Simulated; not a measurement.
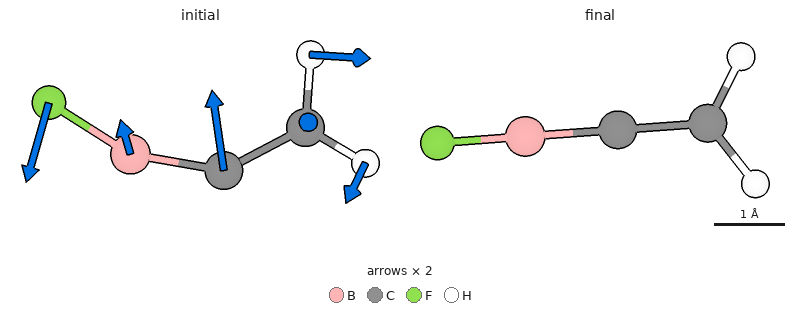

The structure of C$_{2}$H$_{2}$BF before (left) and after (right) a relaxation, at one scale. The blue arrows give the displacements, magnified 2 times.

A ball-and-stick model, seen from a free direction.



Theory: RKS PBE-D4/def2-SVP.

Input file:
```yaml
crystal:
  periodic: [false, false, false]
  atoms:
    - {symbol: B, position_ang: [-0.379230, -2.011732, 0.893373]}
    - {symbol: C, position_ang: [0.097781, -0.983565, 0.053822]}
    - {symbol: C, position_ang: [0.087340, 0.421965, -0.153788]}
    - {symbol: F, position_ang: [-0.920359, -2.630408, 2.075751]}
    - {symbol: H, position_ang: [1.062314, 0.694694, -0.600489]}
    - {symbol: H, position_ang: [0.033201, 0.972417, 0.797171]}
basis:
  gaussian: {orbitals: def2-SVP}
hamiltonian: {xc: pbe, dispersion: d4}
relax: {f_tol: 0.03, max_steps: 250}
```

Run as
```bash
dft run in.yaml --threads 2 --pin off --events-out ev --progress --plain --max-ram 4352MiB
```

**Summarise the run.**

After 7 geometry steps the energy has fallen by 46.4 kcal/mol. The largest force component goes from 3.9 to 0.011 eV/Å. The largest moves after the best rigid fit, 0.61 Å, are those of C2 and F4. Largest moves by element: F 0.61 Å, C 0.60 Å, H 0.53 Å, B 0.27 Å. Some distances before and after: B1–F4 1.440 → 1.302 Å, C2–C3 1.421 → 1.332 Å, B1–C2 1.411 → 1.371 Å, C3–H6 1.100 → 1.111 Å. Bond angles that change, for instance: B1–C2–C3 143.7° → 179.9°, C2–B1–F4 158.3° → 179.8°, C2–C3–H5 107.2° → 122.6°. The run took 12 s on 2 threads of Intel Xeon Platinum 8259CL @ 2.50GHz (shared host).
